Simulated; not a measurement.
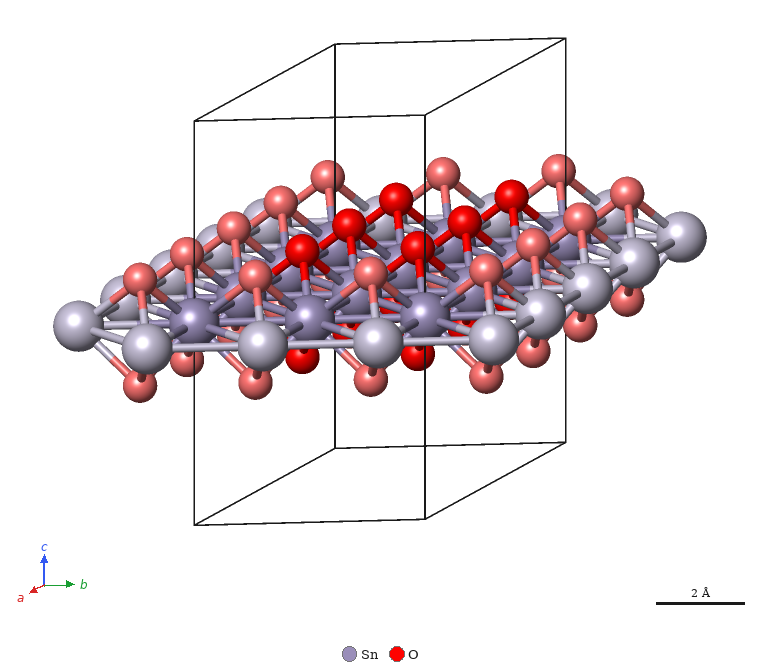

**Figure 1.** The starting structure (ball-and-stick view of the 3 × 2 repeat of the cell, with the vacuum cut short, seen slightly off an axis; neighbours outside the cell are drawn fainter).

**Geometry relaxation of SnO2 (part 1 of 3)**

SnO2 (slab, 3 atoms in the cell), computed with DFT PBE+D3(BJ), scalar-relativistic, plane waves, PAW, no spin polarisation.

### The program's output
```
Engine: dft, x86_64-unknown-linux-gnu
Pseudopotentials: kind: paw
Pseudopotential: Sn, paw, valence charge 14, recommended cutoff 420 eV (normal), Sn.paw
Pseudopotential: O, paw, valence charge 6, recommended cutoff 420 eV (normal), O.paw
Functional definition: PBE
  parameter kappa = 0.804
  parameter beta = 0.06672455060314922
  exchange = pbe_x(kappa = kappa, mu = beta*pi^2/3)
  correlation = pbe_c(beta = beta)
Crystal: 3 atoms, lattice volume = 193.434 Å³
Basis set: ecut = 420 eV, 3857 PW (Γ), exchange–correlation on 36×36×432 points (8 copies of the dense FFT grid, shifted against one another)
Bands: 17, of which v1, the nominal top of the filled ones, is band 13 counted from 1 (12 counted from 0)
Symmetry: 12 space group operations
Space group: P-6m2 (ITA 187), of the structure as read, at distance tolerance 5.8e-5 Å
k-points: 19 of 144 (time reversal used)
Non-local potential: Sn, projectors of the file, l = 0: 2, l = 1: 2, l = 2: 2, l = 3: 2
Non-local potential: O, projectors of the file, l = 0: 2, l = 1: 2, l = 2: 1
PAW form: soft (Blöchl's): semilocal exchange-correlation on the pseudo side does not see the compensation charge
PAW one-centre angular grid: Sn, 590 points (default); XC on 64 Gauss nodes
PAW one-centre angular grid: O, 110 points (default); XC on 64 Gauss nodes
Initial density: superposition of atomic densities (neutral atoms: chi_scale 0, normalization atom), corrected by the library's trained network
Initial wavefunctions: pseudopotential atomic-orbital guess
Functional: x = pbe(κ = 0.804, μ = 0.2195149727645171), c = pbe(β = 0.06672455060314922)
SCF iter   1: F=—  HF=-7154.000850 eV  |F-HF|=—  |Δ(HF+E_count)|=         —  Δρ=4.93e-3  dr2=5.09e-2  ethr=1.77e-3  ⟨swp⟩=17.2  Hψ=4042  notcnv=0
preconditioner: auto → Resta (q_TF=auto, 1.953 Å⁻¹)  ε∞=1.4  [insulator: Δε(μ)=2.236 eV  Ē_g=21.442 eV  σ=0.100 eV  W_gap=1.00  n_scr=18 (ndim 8)  ℏωp=13.6 eV  f_vac=0.827  D(μ)=0.00/eV (n_scr^D=0)  ε∞_Penn≈1.4  vacuum switching on, ρ_ref=3.3e-2 e/Å³]
SCF iter   2: F=—  HF=-7153.988385 eV  |F-HF|=—  |Δ(HF+E_count)|=   1.25e-2  Δρ=2.69e-3  dr2=7.62e-3  ethr=1.96e-4  ⟨swp⟩=3.8  Hψ=956  notcnv=0
SCF iter   3: F=—  HF=-7153.986872 eV  |F-HF|=—  |Δ(HF+E_count)|=   1.51e-3  Δρ=1.17e-3  dr2=9.84e-4  ethr=2.93e-5  ⟨swp⟩=3.9  Hψ=762  notcnv=0
SCF iter   4: F=—  HF=-7153.986905 eV  |F-HF|=—  |Δ(HF+E_count)|=   3.29e-5  Δρ=4.36e-4  dr2=1.72e-4  ethr=3.79e-6  ⟨swp⟩=2.9  Hψ=630  notcnv=0
SCF iter   5: F=—  HF=-7153.986924 eV  |F-HF|=—  |Δ(HF+E_count)|=   1.87e-5  Δρ=8.78e-5  dr2=6.24e-6  ethr=6.60e-7  ⟨swp⟩=3.8  Hψ=734  notcnv=0
SCF iter   6: F=—  HF=-7153.986987 eV  |F-HF|=—  |Δ(HF+E_count)|=   6.35e-5  Δρ=1.11e-5  dr2=1.45e-7  ethr=2.40e-8  ⟨swp⟩=3.7  Hψ=812  notcnv=0
iter 7 did not close the SCF: its close was put off until two iterations running show no level that it waits for move by more than its bar (scf_convergence_deferred on its scf_iter line)
SCF iter   7: F=-7153.986988 eV  HF=-7153.986988 eV  |F-HF|=2.91e-8  |Δ(HF+E_count)|=   2.83e-7  Δρ=4.43e-6  dr2=2.62e-8  ethr=3.85e-10  ⟨swp⟩=23.9  Hψ=2981  notcnv=0
iter 8 did not close the SCF: its close was put off until two iterations running show no level that it waits for move by more than its bar (scf_convergence_deferred on its scf_iter line)
SCF iter   8: F=-7153.986988 eV  HF=-7153.986988 eV  |F-HF|=4.80e-10  |Δ(HF+E_count)|=   1.25e-8  Δρ=6.27e-7  dr2=4.81e-10  ethr=1.01e-10  ⟨swp⟩=5.5  Hψ=1847  notcnv=0
SCF iter   9: F=-7153.986988 eV  HF=-7153.986988 eV  |F-HF|=6.09e-11  |Δ(HF+E_count)|=  2.25e-10  Δρ=1.33e-7  dr2=2.40e-11  ethr=1.85e-12  ⟨swp⟩=4.5  Hψ=1593  notcnv=0
SCF 1 converged in 9 iterations: F = -7153.986988 eV  dr2 = 2.40e-11
  greatest PAW one-centre occupation: 0.997 electrons in one spin orbital (limit 2), on the Sn atom at site 0 (counted from 0), in its partial waves of l = 2
relax step   1: F+E_penalty+E_count = -7153.98698752 eV  Δ(F+E_penalty+E_count) = +0.000e0 eV  max|allowed force component| = 2.838e0 eV/Å  Δτ_max = 0.0000 Å  P = +65.920 N/m  Ω = 193.434 Å³  fix = [c, alpha, beta]  reactions: c +0.000 N/m  (9 SCF iters, dr2 threshold 1.00e-7 eV, accepted)
Crystal: 3 atoms, lattice volume = 213.027 Å³
Basis set: ecut = 420 eV, 4199 PW (Γ), exchange–correlation on 36×36×432 points (8 copies of the dense FFT grid, shifted against one another)
Initial density: handed on by an earlier stage of this run
Initial wavefunctions: those handed on with the density
iter 1 solved again at ethr=6.42e-4 eV; its pass at ethr=3.10e-3 eV (dr2=1.67e-1 eV) is discarded
SCF iter   1: F=—  HF=-7155.962684 eV  |F-HF|=—  |Δ(HF+E_count)|=         —  Δρ=1.00e-2  dr2=1.68e-1  ethr=6.42e-4  ⟨swp⟩=1.9  Hψ=3206  notcnv=0
preconditioner: auto → Resta (q_TF=auto, 1.922 Å⁻¹)  ε∞=1.4  [insulator: Δε(μ)=1.931 eV  Ē_g=20.312 eV  σ=0.100 eV  W_gap=1.00  n_scr=18 (ndim 8)  ℏωp=13.0 eV  f_vac=0.828  D(μ)=0.00/eV (n_scr^D=0)  ε∞_Penn≈1.4  vacuum switching on, ρ_ref=3.0e-2 e/Å³]
SCF iter   2: F=—  HF=-7155.916608 eV  |F-HF|=—  |Δ(HF+E_count)|=   4.61e-2  Δρ=3.61e-3  dr2=2.37e-2  ethr=6.42e-4  ⟨swp⟩=4.4  Hψ=770  notcnv=0
SCF iter   3: F=—  HF=-7155.910685 eV  |F-HF|=—  |Δ(HF+E_count)|=   5.92e-3  Δρ=1.14e-3  dr2=1.70e-3  ethr=9.11e-5  ⟨swp⟩=3.7  Hψ=897  notcnv=0
SCF iter   4: F=—  HF=-7155.910679 eV  |F-HF|=—  |Δ(HF+E_count)|=   5.43e-6  Δρ=4.59e-4  dr2=1.84e-4  ethr=6.55e-6  ⟨swp⟩=3.4  Hψ=721  notcnv=0
SCF iter   5: F=—  HF=-7155.910794 eV  |F-HF|=—  |Δ(HF+E_count)|=   1.15e-4  Δρ=5.19e-5  dr2=3.31e-6  ethr=7.09e-7  ⟨swp⟩=3.5  Hψ=709  notcnv=0
iter 6 did not close the SCF: its close was put off until two iterations running show no level that it waits for move by more than its bar (scf_convergence_deferred on its scf_iter line)
SCF iter   6: F=-7155.910796 eV  HF=-7155.910796 eV  |F-HF|=3.26e-8  |Δ(HF+E_count)|=   1.94e-6  Δρ=7.99e-6  dr2=8.79e-8  ethr=1.15e-9  ⟨swp⟩=20.6  Hψ=3001  notcnv=0
iter 7 did not close the SCF: its close was put off until two iterations running show no level that it waits for move by more than its bar (scf_convergence_deferred on its scf_iter line)
SCF iter   7: F=-7155.910796 eV  HF=-7155.910796 eV  |F-HF|=7.00e-9  |Δ(HF+E_count)|=  9.80e-10  Δρ=2.37e-6  dr2=1.07e-8  ethr=3.38e-10  ⟨swp⟩=4.7  Hψ=1756  notcnv=0
SCF iter   8: F=-7155.910796 eV  HF=-7155.910796 eV  |F-HF|=1.55e-10  |Δ(HF+E_count)|=   3.45e-9  Δρ=2.48e-7  dr2=7.47e-11  ethr=4.11e-11  ⟨swp⟩=4.6  Hψ=1434  notcnv=0
the search or the solves at the SCF's close seem to have found levels that the self-consistency loop had missed (the run counts 1). By its estimate they hold under 1e-12 electrons; where the run keeps them, the occupations were computed again with them
SCF 2 converged in 8 iterations: F = -7155.910796 eV  dr2 = 7.47e-11
  greatest PAW one-centre occupation: 0.996 electrons in one spin orbital (limit 2), on the Sn atom at site 0 (counted from 0), in its partial waves of l = 2
relax step   2: F+E_penalty+E_count = -7155.91079613 eV  Δ(F+E_penalty+E_count) = -1.924e0 eV  max|allowed force component| = 1.005e0 eV/Å  Δτ_max = 0.0136 Å  P = +35.415 N/m  Ω = 213.027 Å³  energy of the carried Pulay correction = -2.155e-2 eV  fix = [c, alpha, beta]  reactions: c +0.000 N/m  (8 SCF iters, dr2 threshold 3.00e-7 eV, accepted)
Crystal: 3 atoms, lattice volume = 233.386 Å³
Basis set: ecut = 420 eV, 4547 PW (Γ), exchange–correlation on 36×36×432 points (8 copies of the dense FFT grid, shifted against one another)
iter 1 solved again at ethr=3.45e-4 eV; its pass at ethr=3.10e-3 eV (dr2=8.97e-2 eV) is discarded
SCF iter   1: F=—  HF=-7156.882771 eV  |F-HF|=—  |Δ(HF+E_count)|=         —  Δρ=6.85e-3  dr2=9.05e-2  ethr=3.45e-4  ⟨swp⟩=2.0  Hψ=2980  notcnv=0
preconditioner: auto → Resta (q_TF=auto, 1.893 Å⁻¹)  ε∞=1.4  [insulator: Δε(μ)=1.402 eV  Ē_g=19.672 eV  σ=0.100 eV  W_gap=1.00  n_scr=18 (ndim 8)  ℏωp=12.4 eV  f_vac=0.829  D(μ)=0.00/eV (n_scr^D=0)  ε∞_Penn≈1.4  vacuum switching on, ρ_ref=2.8e-2 e/Å³]
SCF iter   2: F=—  HF=-7156.862525 eV  |F-HF|=—  |Δ(HF+E_count)|=   2.02e-2  Δρ=3.15e-3  dr2=1.79e-2  ethr=3.45e-4  ⟨swp⟩=3.1  Hψ=683  notcnv=0
SCF iter   3: F=—  HF=-7156.858230 eV  |F-HF|=—  |Δ(HF+E_count)|=   4.30e-3  Δρ=9.96e-4  dr2=1.31e-3  ethr=6.87e-5  ⟨swp⟩=3.5  Hψ=731  notcnv=0
SCF iter   4: F=—  HF=-7156.858248 eV  |F-HF|=—  |Δ(HF+E_count)|=   1.82e-5  Δρ=2.90e-4  dr2=8.65e-5  ethr=5.05e-6  ⟨swp⟩=3.0  Hψ=791  notcnv=0
SCF iter   5: F=—  HF=-7156.858225 eV  |F-HF|=—  |Δ(HF+E_count)|=   2.33e-5  Δρ=3.38e-5  dr2=1.61e-6  ethr=3.33e-7  ⟨swp⟩=3.2  Hψ=677  notcnv=0
iter 6 did not close the SCF: its close was put off until two iterations running show no level that it waits for move by more than its bar (scf_convergence_deferred on its scf_iter line)
SCF iter   6: F=-7156.858226 eV  HF=-7156.858226 eV  |F-HF|=1.01e-7  |Δ(HF+E_count)|=   1.19e-6  Δρ=5.69e-6  dr2=1.32e-7  ethr=1.15e-9  ⟨swp⟩=17.5  Hψ=2801  notcnv=0
iter 7 did not close the SCF: its close was put off until two iterations running show no level that it waits for move by more than its bar (scf_convergence_deferred on its scf_iter line)
SCF iter   7: F=-7156.858226 eV  HF=-7156.858226 eV  |F-HF|=9.87e-9  |Δ(HF+E_count)|=   3.71e-8  Δρ=2.13e-6  dr2=1.16e-8  ethr=5.08e-10  ⟨swp⟩=4.9  Hψ=1514  notcnv=0
SCF iter   8: F=-7156.858226 eV  HF=-7156.858226 eV  |F-HF|=1.36e-11  |Δ(HF+E_count)|=   4.26e-9  Δρ=1.93e-7  dr2=8.76e-11  ethr=4.45e-11  ⟨swp⟩=4.3  Hψ=1610  notcnv=0
SCF 3 converged in 8 iterations: F = -7156.858226 eV  dr2 = 8.76e-11
  greatest PAW one-centre occupation: 0.995 electrons in one spin orbital (limit 2), on the Sn atom at site 0 (counted from 0), in its partial waves of l = 2
relax step   3: F+E_penalty+E_count = -7156.85822576 eV  Δ(F+E_penalty+E_count) = -9.474e-1 eV  max|allowed force component| = 3.875e-1 eV/Å  Δτ_max = 0.0111 Å  P = +15.276 N/m  Ω = 233.386 Å³  energy of the carried Pulay correction = -4.186e-2 eV  fix = [c, alpha, beta]  reactions: c +0.000 N/m  (8 SCF iters, dr2 threshold 3.00e-7 eV, accepted)
Crystal: 3 atoms, lattice volume = 251.074 Å³
Basis set: ecut = 420 eV, 4763 PW (Γ), exchange–correlation on 36×36×432 points (8 copies of the dense FFT grid, shifted against one another)
iter 1 solved again at ethr=1.99e-4 eV; its pass at ethr=3.10e-3 eV (dr2=5.17e-2 eV) is discarded
SCF iter   1: F=—  HF=-7157.145955 eV  |F-HF|=—  |Δ(HF+E_count)|=         —  Δρ=4.96e-3  dr2=5.23e-2  ethr=1.99e-4  ⟨swp⟩=2.3  Hψ=2834  notcnv=0
preconditioner: auto → Resta (q_TF=auto, 1.870 Å⁻¹)  ε∞=1.4  [insulator: Δε(μ)=0.940 eV  Ē_g=19.134 eV  σ=0.100 eV  W_gap=1.00  n_scr=18 (ndim 8)  ℏωp=11.9 eV  f_vac=0.829  D(μ)=0.00/eV (n_scr^D=0)  ε∞_Penn≈1.4  vacuum switching on, ρ_ref=2.7e-2 e/Å³]
SCF iter   2: F=—  HF=-7157.135776 eV  |F-HF|=—  |Δ(HF+E_count)|=   1.02e-2  Δρ=2.52e-3  dr2=1.21e-2  ethr=1.99e-4  ⟨swp⟩=2.1  Hψ=540  notcnv=0
SCF iter   3: F=—  HF=-7157.132873 eV  |F-HF|=—  |Δ(HF+E_count)|=   2.90e-3  Δρ=7.57e-4  dr2=8.27e-4  ethr=4.64e-5  ⟨swp⟩=3.5  Hψ=679  notcnv=0
SCF iter   4: F=—  HF=-7157.132940 eV  |F-HF|=—  |Δ(HF+E_count)|=   6.73e-5  Δρ=1.97e-4  dr2=3.93e-5  ethr=3.18e-6  ⟨swp⟩=3.3  Hψ=700  notcnv=0
SCF iter   5: F=—  HF=-7157.132861 eV  |F-HF|=—  |Δ(HF+E_count)|=   7.96e-5  Δρ=1.95e-5  dr2=7.84e-7  ethr=1.51e-7  ⟨swp⟩=3.4  Hψ=718  notcnv=0
iter 6 did not close the SCF: its close was put off until two iterations running show no level that it waits for move by more than its bar (scf_convergence_deferred on its scf_iter line)
SCF iter   6: F=-7157.132861 eV  HF=-7157.132861 eV  |F-HF|=2.73e-8  |Δ(HF+E_count)|=   3.45e-7  Δρ=5.68e-6  dr2=5.67e-8  ethr=1.15e-9  ⟨swp⟩=15.5  Hψ=2500  notcnv=0
iter 7 did not close the SCF: its close was put off until two iterations running show no level that it waits for move by more than its bar (scf_convergence_deferred on its scf_iter line)
SCF iter   7: F=-7157.132861 eV  HF=-7157.132861 eV  |F-HF|=2.18e-9  |Δ(HF+E_count)|=   5.32e-9  Δρ=1.53e-6  dr2=3.89e-9  ethr=2.18e-10  ⟨swp⟩=3.7  Hψ=1340  notcnv=0
SCF iter   8: F=-7157.132861 eV  HF=-7157.132861 eV  |F-HF|=1.53e-10  |Δ(HF+E_count)|=  7.12e-10  Δρ=3.37e-7  dr2=2.51e-10  ethr=1.50e-11  ⟨swp⟩=3.3  Hψ=1355  notcnv=0
SCF 4 converged in 8 iterations: F = -7157.132861 eV  dr2 = 2.51e-10
relax step   4: F+E_penalty+E_count = -7157.13286101 eV  Δ(F+E_penalty+E_count) = -2.746e-1 eV  max|allowed force component| = 2.172e-1 eV/Å  Δτ_max = 0.0136 Å  P = +2.577 N/m  Ω = 251.074 Å³  energy of the carried Pulay correction = -5.801e-2 eV  fix = [c, alpha, beta]  reactions: c +0.000 N/m  (8 SCF iters, dr2 threshold 3.00e-7 eV, accepted)
Crystal: 3 atoms, lattice volume = 254.610 Å³
Basis set: ecut = 420 eV, 4907 PW (Γ), exchange–correlation on 36×36×432 points (8 copies of the dense FFT grid, shifted against one another)
iter 1 solved again at ethr=1.34e-5 eV; its pass at ethr=3.10e-3 eV (dr2=3.47e-3 eV) is discarded
SCF iter   1: F=—  HF=-7157.141573 eV  |F-HF|=—  |Δ(HF+E_count)|=         —  Δρ=1.36e-3  dr2=3.79e-3  ethr=1.34e-5  ⟨swp⟩=3.3  Hψ=2488  notcnv=0
preconditioner: auto → Resta (q_TF=auto, 1.865 Å⁻¹)  ε∞=1.4  [insulator: Δε(μ)=0.923 eV  Ē_g=19.041 eV  σ=0.100 eV  W_gap=1.00  n_scr=18 (ndim 8)  ℏωp=11.9 eV  f_vac=0.828  D(μ)=0.00/eV (n_scr^D=0)  ε∞_Penn≈1.4  vacuum switching on, ρ_ref=2.6e-2 e/Å³]
SCF iter   2: F=—  HF=-7157.140743 eV  |F-HF|=—  |Δ(HF+E_count)|=   8.30e-4  Δρ=6.40e-4  dr2=8.83e-4  ethr=1.34e-5  ⟨swp⟩=2.3  Hψ=488  notcnv=0
SCF iter   3: F=—  HF=-7157.140528 eV  |F-HF|=—  |Δ(HF+E_count)|=   2.14e-4  Δρ=1.80e-4  dr2=4.23e-5  ethr=3.40e-6  ⟨swp⟩=3.4  Hψ=599  notcnv=0
SCF iter   4: F=—  HF=-7157.140449 eV  |F-HF|=—  |Δ(HF+E_count)|=   7.95e-5  Δρ=5.44e-5  dr2=2.56e-6  ethr=1.63e-7  ⟨swp⟩=3.3  Hψ=730  notcnv=0
SCF iter   5: F=—  HF=-7157.140451 eV  |F-HF|=—  |Δ(HF+E_count)|=   1.79e-6  Δρ=1.98e-5  dr2=6.13e-7  ethr=1.15e-9  ⟨swp⟩=15.5  Hψ=2605  notcnv=0
SCF iter   6: F=-7157.140450 eV  HF=-7157.140450 eV  |F-HF|=5.30e-8  |Δ(HF+E_count)|=   2.96e-7  Δρ=5.22e-6  dr2=5.09e-8  ethr=1.15e-9  ⟨swp⟩=7.8  Hψ=1693  notcnv=0
SCF 5 converged in 6 iterations: F = -7157.140450 eV  dr2 = 5.09e-8
relax step   5: F+E_penalty+E_count = -7157.14045040 eV  Δ(F+E_penalty+E_count) = -7.589e-3 eV  max|allowed force component| = 6.366e-2 eV/Å  Δτ_max = 0.0033 Å  P = +0.268 N/m  Ω = 254.610 Å³  energy of the carried Pulay correction = -6.109e-2 eV  fix = [c, alpha, beta]  reactions: c +0.000 N/m  (6 SCF iters, dr2 threshold 3.00e-7 eV, accepted)
Crystal: 3 atoms, lattice volume = 254.962 Å³
Basis set: ecut = 420 eV, 4943 PW (Γ), exchange–correlation on 36×36×432 points (8 copies of the dense FFT grid, shifted against one another)
iter 1 solved again at ethr=7.58e-7 eV; its pass at ethr=3.10e-3 eV (dr2=1.97e-4 eV) is discarded
```

Time and hardware: a run of the PBE+D3(BJ) cell relaxation behind this (3 atoms in its input) needed 44 s of wall time on one thread of AMD EPYC 9R45 (Zen 5), with a peak memory of 0.51 GiB. Command: `dft run input.yaml --threads 1 --pin off --max-ram 2560MiB --backend cpu --events-out ev --progress --plain --runs-dir out`. The host was shared with other jobs. The program was a development build.
